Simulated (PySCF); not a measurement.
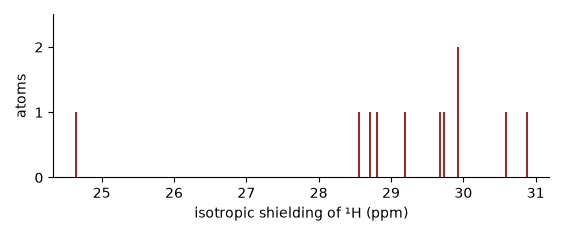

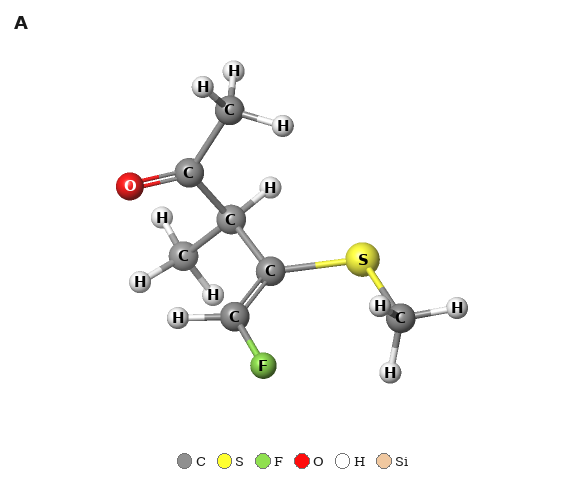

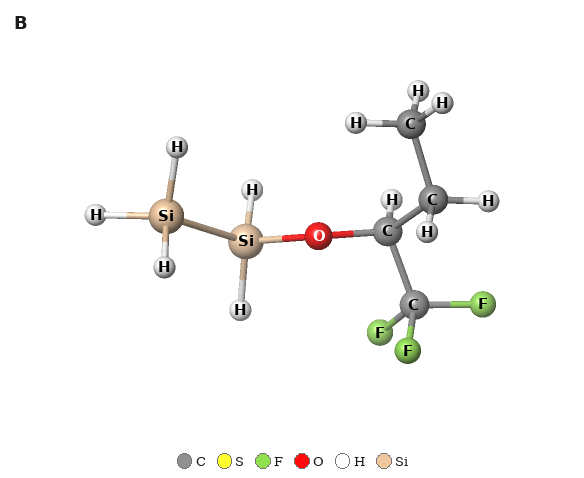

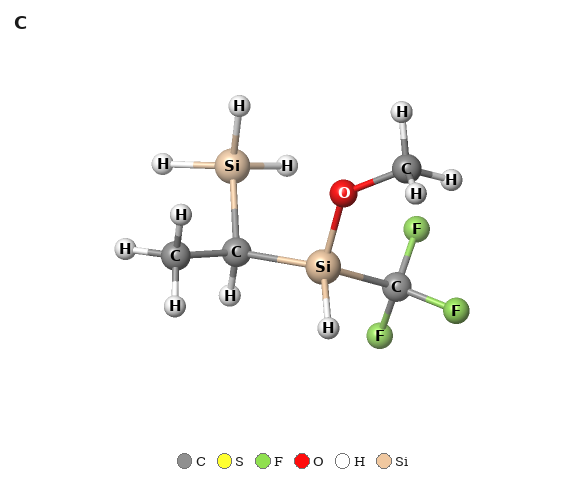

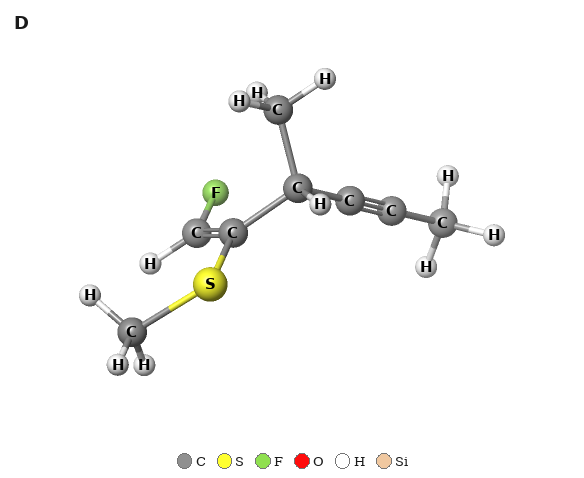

The sticks are computed shieldings of one of the molecules, for one fixed geometry (GFN2-xTB) with near-equal lines merged to their mean. Low shielding means a high chemical shift. Method: GIAO PBE0/pcSseg-1 NMR shielding, non-relativistic, gas phase (PySCF 2.14.0).

Question: Match the spectrum to a structure.

Answer: A, `CS/C(=C\F)[C@@H](C)C(C)=O`. Its 11 H atoms give lines at 24.64, 28.56, 28.71, 28.80, 29.19, 29.67, 29.73, 29.93 (2 atoms), 30.59, 30.88 ppm.

The geometry is semi-empirical. Around Si such bond lengths and angles can be off by a tenth of an ångström or more and by several degrees, and values that hang on the shape move with them.

Timing: 4 timed runs behind this (PBE0/pcSseg-1 NMR shielding; inputs of 21 atoms) needed 49 s to 2.5 min of wall time each, on one thread of AMD EPYC 7571 or Arm Neoverse V1. The hosts were shared with other jobs, which can slow a run.
